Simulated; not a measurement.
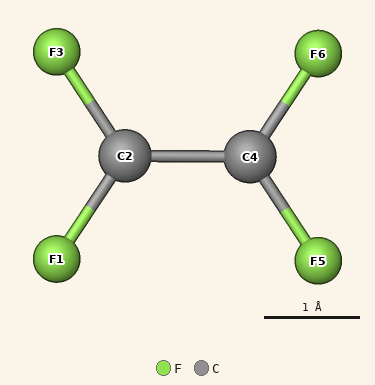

The structure (ball-and-stick view, seen on its broad side; atoms are numbered from 1 in the order of the input). Bond lengths as drawn: C–C 1.32 Å and C–F 1.31 Å.

**C₂F₄: one change and its effect**

System: C₂F₄, SMILES FC(F)=C(F)F.
Method of run A: RKS wB97M-V/def2-SVP.

The geometry comes from this level: PBE0-D4/def2-TZVP. Text and figures count atoms from 1; the logs count them from 0 in places.

## Input file, run A
```yaml
crystal:
  periodic: [false, false, false]
  atoms:
    - {symbol: F, position_ang: [1.169249, -1.134480, -0.707996]}
    - {symbol: C, position_ang: [0.202470, -0.640150, 0.025689]}
    - {symbol: F, position_ang: [-0.337461, -1.520617, 0.832268]}
    - {symbol: C, position_ang: [-0.188425, 0.618786, -0.041055]}
    - {symbol: F, position_ang: [0.351489, 1.499268, -0.847629]}
    - {symbol: F, position_ang: [-1.155222, 1.113093, 0.692624]}
basis:
  gaussian: {orbitals: def2-SVP}
hamiltonian: {xc: {name: wB97M-V}}
output: {orbitals: {seedname: orbitals}}
```

Hardware: 2 CPU threads, shared host.

## Output (run A)
```
Functional definition: wB97M-V
  parameter omega = 0.3/bohr
  parameter cx = 0.15
  parameter cx01 = 1.007
  parameter cx10 = 0.259
  parameter css00 = 0.443
  parameter css04 = -1.437
  parameter css10 = -4.535
  parameter css20 = -3.390
  parameter css43 = 4.278
  parameter cos00 = 1.000
  parameter cos10 = 1.358
  parameter cos20 = 2.924
  parameter cos21 = -8.812
  parameter cos60 = -1.390
  parameter cos61 = 9.142
  parameter b = 6.0
  parameter c = 0.01
  gx(w, u) = 1 - cx + cx01*u + cx10*w
  gss(w, u) = css00 + css04*u^4 + css10*w + css20*w^2 + css43*w^4*u^3
  gos(w, u) = cos00 + cos10*w + (cos20 + cos21*u)*w^2 + (cos60 + cos61*u)*w^6
  exchange = spin_sum(e_x_unif_sr(omega)*gx(b97_w, b97_u_x)) + cx*exact_x_sr(omega) + exact_x_lr(omega)
  correlation = spin_sum(e_c_pw_mod_same_spin*gss(b97_w, b97_u_same))
      + integral(e_c_pw_mod_opposite_spin*gos(b97_w_opposite, b97_u_opposite)) + vv10(b, c)
816 factors; integrals over basis functions are off by at most 8.2e-4 eV
148 factors; integrals over basis functions are off by at most 5.1e-6 eV
mean field evaluation 1: about -12924.2650 eV, gradient 3.5e1 eV
mean field evaluation 2: about -12924.5649 eV, gradient 3.4e1 eV
mean field evaluation 4: about -12926.1728 eV, gradient 4.2e-1 eV
mean field evaluation 8: about -12926.3204 eV, gradient 3.8e-2 eV
mean field -12926.32036271 eV, -475.0335115549 hartree, gradient 2.4e-5 eV, S^2 0.000000; 0 other end points of the search recorded, 0 dependent functions left out
reference -12926.32037980 eV, -475.0335121832 hartree; 24, 24 occupied and 60, 60 virtual orbitals, 816 factors
Total energy: -12926.32037980 eV, -475.0335121832 hartree
```

Run B used a changed input.

## The two runs side by side

```csv
quantity,run A,run B
outcome,converged,converged
total energy (hartree),−475.033512,−475.641688
HOMO (eV),−9.66,−9.88
LUMO (eV),3.31,2.94
basis functions,84,342
wall time (shared host),3.1 s,12 s
```

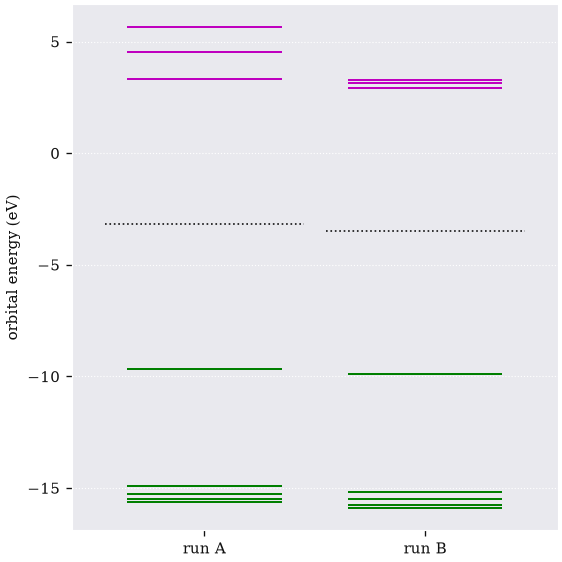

The five highest filled and three lowest empty orbital energies of the two runs; the dotted lines part filled from empty levels. The HOMO–LUMO gap is 12.97 eV in run A and 12.82 eV in run B.

Which change of the input explains these differences?

The change (lines with − go, lines with + come):
```diff
-  gaussian: {orbitals: def2-SVP}
+  gaussian: {orbitals: "def2-QZVPP.json"}
```

The total energy of run B is 381.6 kcal/mol lower, which measures the change of settings and not a stability. The HOMO goes from −9.66 to −9.88 eV. The LUMO goes from 3.31 to 2.94 eV. The basis functions go from 84 to 342.

## Output (run B)
```
Functional definition: wB97M-V
  parameter omega = 0.3/bohr
  parameter cx = 0.15
  parameter cx01 = 1.007
  parameter cx10 = 0.259
  parameter css00 = 0.443
  parameter css04 = -1.437
  parameter css10 = -4.535
  parameter css20 = -3.390
  parameter css43 = 4.278
  parameter cos00 = 1.000
  parameter cos10 = 1.358
  parameter cos20 = 2.924
  parameter cos21 = -8.812
  parameter cos60 = -1.390
  parameter cos61 = 9.142
  parameter b = 6.0
  parameter c = 0.01
  gx(w, u) = 1 - cx + cx01*u + cx10*w
  gss(w, u) = css00 + css04*u^4 + css10*w + css20*w^2 + css43*w^4*u^3
  gos(w, u) = cos00 + cos10*w + (cos20 + cos21*u)*w^2 + (cos60 + cos61*u)*w^6
  exchange = spin_sum(e_x_unif_sr(omega)*gx(b97_w, b97_u_x)) + cx*exact_x_sr(omega) + exact_x_lr(omega)
  correlation = spin_sum(e_c_pw_mod_same_spin*gss(b97_w, b97_u_same))
      + integral(e_c_pw_mod_opposite_spin*gos(b97_w_opposite, b97_u_opposite)) + vv10(b, c)
1082 factors; their error is unknown
186 factors; integrals over basis functions are off by at most 4.7e-6 eV
mean field evaluation 1: about -12941.0243 eV, gradient 3.7e1 eV
mean field evaluation 2: about -12941.3306 eV, gradient 3.6e1 eV
mean field evaluation 4: about -12942.8646 eV, gradient 6.9e-1 eV
mean field evaluation 8: about -12942.8695 eV, gradient 4.0e-1 eV
mean field evaluation 16: about -12942.8697 eV, gradient 1.7e-5 eV
mean field -12942.86965070 eV, -475.6416866712 hartree, gradient 1.7e-5 eV, S^2 0.000000; 0 other end points of the search recorded, 0 dependent functions left out
reference -12942.86968848 eV, -475.6416880596 hartree; 24, 24 occupied and 318, 318 virtual orbitals, 1082 factors
Total energy: -12942.86968848 eV, -475.6416880596 hartree
```
